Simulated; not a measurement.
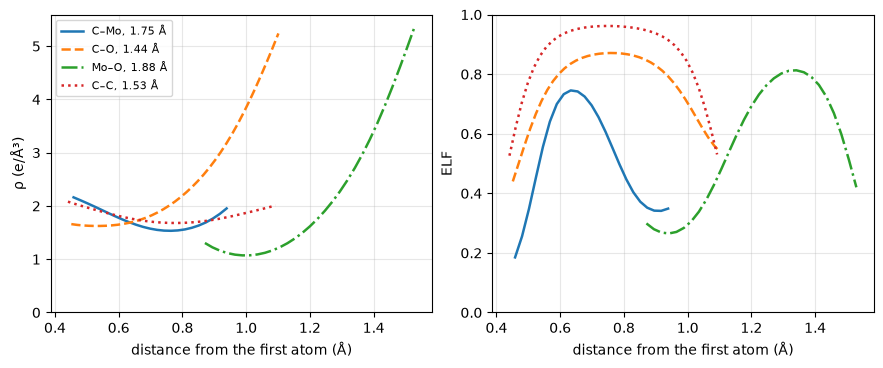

Figure 1: C13H28MoO3 (Mo(CH)(OtBu)3). Electron density and ELF along straight lines between neighbouring atoms. The curves leave out the atomic cores.

Geometry: PBE-D4/def2-SVP; core potentials replace the inner electrons of Mo.

The calculation used RKS PBE0-D4/def2-TZVP.

```yaml
atoms:
  - { symbol: Mo, position_ang: [0.0266, 0.0190, -0.2920] }
  - { symbol: C, position_ang: [-0.0705, -0.0038, 1.4514] }
  - { symbol: H, position_ang: [-0.1322, -0.0181, 2.5528] }
  - { symbol: O, position_ang: [1.6065, 0.9405, -0.7379] }
  - { symbol: C, position_ang: [2.6938, 1.6072, -0.0602] }
  - { symbol: C, position_ang: [3.4085, 0.5941, 0.8422] }
  - { symbol: C, position_ang: [3.6239, 2.1137, -1.1707] }
  - { symbol: C, position_ang: [2.1221, 2.7711, 0.7586] }
  - { symbol: H, position_ang: [4.2684, 1.0625, 1.3629] }
  - { symbol: H, position_ang: [2.7043, 0.2017, 1.6033] }
  - { symbol: H, position_ang: [3.7846, -0.2586, 0.2415] }
  - { symbol: H, position_ang: [3.9932, 1.2650, -1.7798] }
  - { symbol: H, position_ang: [4.4973, 2.6464, -0.7428] }
  - { symbol: H, position_ang: [3.0805, 2.8097, -1.8402] }
  - { symbol: H, position_ang: [1.4110, 2.3867, 1.5174] }
  - { symbol: H, position_ang: [1.5802, 3.4772, 0.0974] }
  - { symbol: H, position_ang: [2.9291, 3.3267, 1.2782] }
  - { symbol: O, position_ang: [-1.5109, 0.9112, -0.9110] }
  - { symbol: C, position_ang: [-2.7107, 1.5008, -0.3648] }
  - { symbol: C, position_ang: [-2.3194, 2.6054, 0.6237] }
  - { symbol: C, position_ang: [-3.4714, 2.0771, -1.5665] }
  - { symbol: C, position_ang: [-3.5221, 0.3989, 0.3285] }
  - { symbol: H, position_ang: [-3.2196, 3.0917, 1.0513] }
  - { symbol: H, position_ang: [-1.7199, 2.1786, 1.4528] }
  - { symbol: H, position_ang: [-1.7101, 3.3800, 0.1155] }
  - { symbol: H, position_ang: [-2.8548, 2.8404, -2.0815] }
  - { symbol: H, position_ang: [-4.4207, 2.5506, -1.2434] }
  - { symbol: H, position_ang: [-3.7077, 1.2748, -2.2934] }
  - { symbol: H, position_ang: [-2.9365, -0.0354, 1.1639] }
  - { symbol: H, position_ang: [-3.7613, -0.4117, -0.3893] }
  - { symbol: H, position_ang: [-4.4735, 0.7992, 0.7342] }
  - { symbol: O, position_ang: [0.0730, -1.7768, -0.8547] }
  - { symbol: C, position_ang: [0.0601, -3.0923, -0.2584] }
  - { symbol: C, position_ang: [1.2924, -3.2350, 0.6433] }
  - { symbol: C, position_ang: [-1.2356, -3.2584, 0.5446] }
  - { symbol: C, position_ang: [0.1146, -4.0783, -1.4328] }
  - { symbol: H, position_ang: [1.3355, -4.2437, 1.1019] }
  - { symbol: H, position_ang: [2.2197, -3.0770, 0.0564] }
  - { symbol: H, position_ang: [1.2584, -2.4789, 1.4534] }
  - { symbol: H, position_ang: [-1.2784, -2.5035, 1.3553] }
  - { symbol: H, position_ang: [-1.2957, -4.2687, 0.9979] }
  - { symbol: H, position_ang: [-2.1174, -3.1157, -0.1122] }
  - { symbol: H, position_ang: [1.0344, -3.9161, -2.0290] }
  - { symbol: H, position_ang: [-0.7594, -3.9325, -2.0981] }
  - { symbol: H, position_ang: [0.1101, -5.1260, -1.0699] }
```

**What can be read from the curves?**

C–Mo (1.75 Å): ρ at the midpoint is about 1.7 e/Å³; the ELF peaks at about 0.75 in the valence shell of C, 0.6 Å from its nucleus, and is about 0.35 at the midpoint.
C–O (1.44 Å): the density is about 1.9 e/Å³ at the midpoint, with its minimum of 1.6 e/Å³ about 0.5 Å from C; the ELF peaks at about 0.85 between the atoms: a polar covalent bond.
Mo–O (1.88 Å): ρ is about 1.1 e/Å³ halfway; the ELF peaks at about 0.80 in the valence shell of O, 0.5 Å from its nucleus, and drops to about 0.25 between the two atoms.
C–C (1.53 Å): the density is about 1.7 e/Å³ at the midpoint; the ELF peaks at about 0.95 between the atoms (a shared electron pair).

Cost: the PBE0-D4/def2-TZVP single point behind this (45 atoms in its input) took 16 s on one NVIDIA H100 GPU, with 2 threads of AMD EPYC 7R13. Command: `dft run in.yaml --threads 2 --pin off --events-out ev --progress --plain --max-ram 32768MiB --backend cuda --devices 0, --max-vram 18GiB`. The host and GPU were shared, and the program was a development build.
